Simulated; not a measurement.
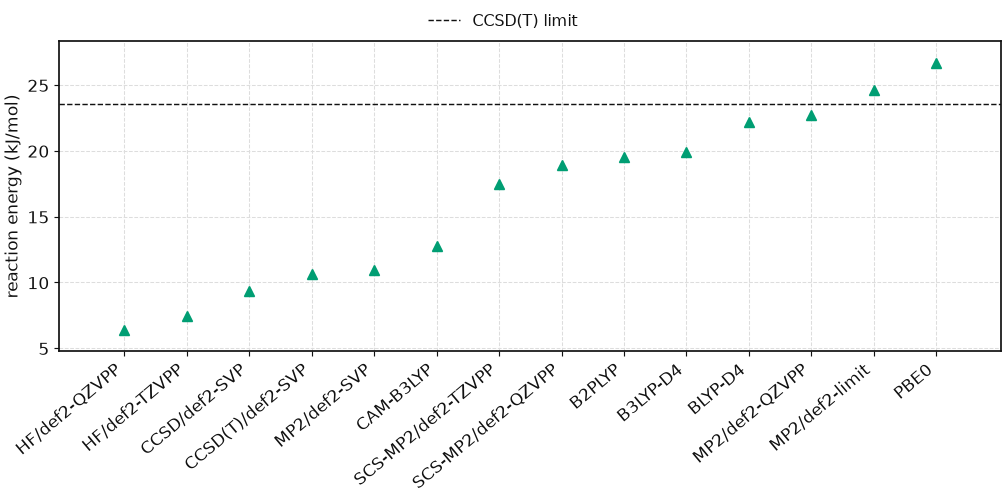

Electronic reaction energy of SiPH₅Se₂ (P[Se][SiH2][SeH]) + CH₅NSi (C1N[SiH2]1) → CH₆NPSi (PN1C[SiH2]1) + SiH₄Se₂ ([SeH][SiH2][SeH]) (SMILES in brackets) at several levels (functionals in def2-TZVPP unless a basis is named), isolated molecules at PBE0-D4 triple-zeta geometries, minima by their frequencies, no zero-point or thermal terms. The line is frozen-core CCSD(T) at the basis limit (MP2 extrapolated from triple and quadruple zeta, plus CCSD(T) less MP2 in a smaller set). B2PLYP holds a correlation term that converges slowly with the basis, so part of the distance to the limit is basis error. No dispersion term is added to CAM-B3LYP, B2PLYP and PBE0. The distance of CCSD/def2-SVP, CCSD(T)/def2-SVP, MP2/def2-SVP, SCS-MP2/def2-TZVPP, SCS-MP2/def2-QZVPP and MP2/def2-QZVPP to the limit includes basis error.

**Which level comes closest to the line (CCSD(T) limit), and which misses most?**

Closest MP2/def2-QZVPP (22.8 kJ/mol), against 23.6 kJ/mol; farthest HF/def2-QZVPP (6.4 kJ/mol).

**Give the values.**

```csv
level,kJ/mol,less CCSD(T) limit
HF/def2-QZVPP,6.4,−17.2
HF/def2-TZVPP,7.5,−16.1
CCSD/def2-SVP,9.4,−14.2
CCSD(T)/def2-SVP,10.6,−13.0
MP2/def2-SVP,11.0,−12.6
CAM-B3LYP,12.8,−10.8
SCS-MP2/def2-TZVPP,17.5,−6.1
SCS-MP2/def2-QZVPP,18.9,−4.7
B2PLYP,19.5,−4.1
B3LYP-D4,19.9,−3.7
BLYP-D4,22.2,−1.4
MP2/def2-QZVPP,22.8,−0.8
MP2/def2-limit,24.6,1.0
PBE0,26.7,3.1
CCSD(T) limit,23.6,0.0
```

Caveats: no scalar relativity up to krypton; outer-core shells are correlated without core-valence functions, which makes the correlated values less sure; one conformer of each flexible molecule.
